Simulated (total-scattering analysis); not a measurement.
# Which pairs make the peaks of G(r)? The case of amorphous Sb₂Se₃

70 atoms of amorphous Sb₂Se₃ at 300 K were simulated by ab initio molecular dynamics, DFT, PBE, Gaussian and plane waves, DZVP-MOLOPT-SR basis, GTH potentials, 280 Ry, CSVR thermostat, no spin, fixed volume, run in CP2K. The density is 5.30 g/cm³. All curves are averages over 1.2 ps. Such a short run of a small cell gives bond lengths well, but not slow rearrangements or the number of rare bonds. How it was made: a classical melt of B2O3 with the elements renamed and the cell rescaled, then run at 1090 K with a minimal basis and set to 300 K at once. In so few picoseconds a glass can't settle as a real one does; its structure stays closer to the melt's.

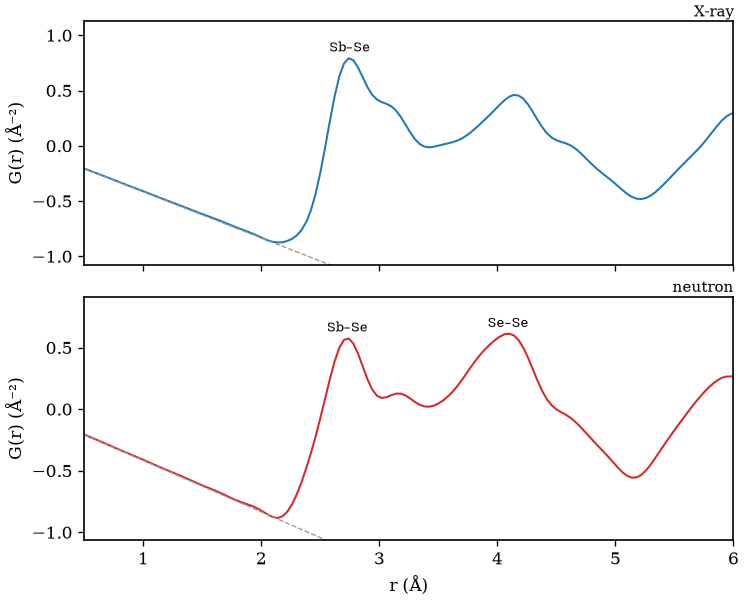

In the X-ray curve the peak at 2.75 Å comes mainly from Sb–Se pairs. In the neutron curve the peak at 2.73 Å comes mainly from Sb–Se pairs and that at 4.09 Å from Se–Se pairs. X-rays bring out Sb–Sb (25 % of their weight at Q = 0, 10 % for neutrons), neutrons Se–Se (47 % against 25 %). At small r no two atoms meet, and G(r) follows −4πρ₀r (dashed) with ρ₀ = 0.0332 atoms per Å³. Measured curves are checked by that slope. The curves include the broadening of a measurement up to Q = 20 Å⁻¹ with a Lorch window.

Measured cost: 58 min on 8 MPI ranks of Arm Neoverse V1, shared host (CP2K, dynamics, PBE, Sb2Se3, 70 atoms, basis DZVP).
